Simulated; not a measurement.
# Where in k electrons pass: Σ5(310) grain boundary in bcc W with Al (substitutional)

Electrons pass Σ5(310) grain boundary in bcc W with Al (substitutional) along the stacking direction (PBE). Each point is one wave vector in the plane, which is kept on the way through; one spin is counted, at the Fermi level. The mesh has 20 × 20 points. Spin–orbit coupling is left out. The cell repeats in the plane, so there is one such atom to every 16 Å².

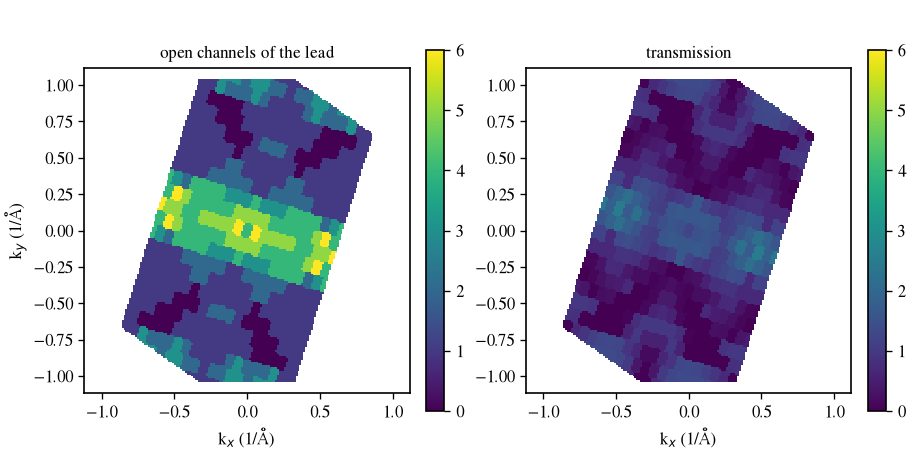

Averaged over the zone the lead offers 1.91 channels a cell and 0.72 passes, 38 %. Over 11 % of the zone the lead has no channel at this energy, so nothing can pass there.

Values given without a source come from calculations.

Run time: 17 min on 4 threads of Arm Neoverse V1, shared host (SCF and transmission, PBE, AlW42, 43 atoms, k-mesh 8×8×1, cutoff 420 eV).
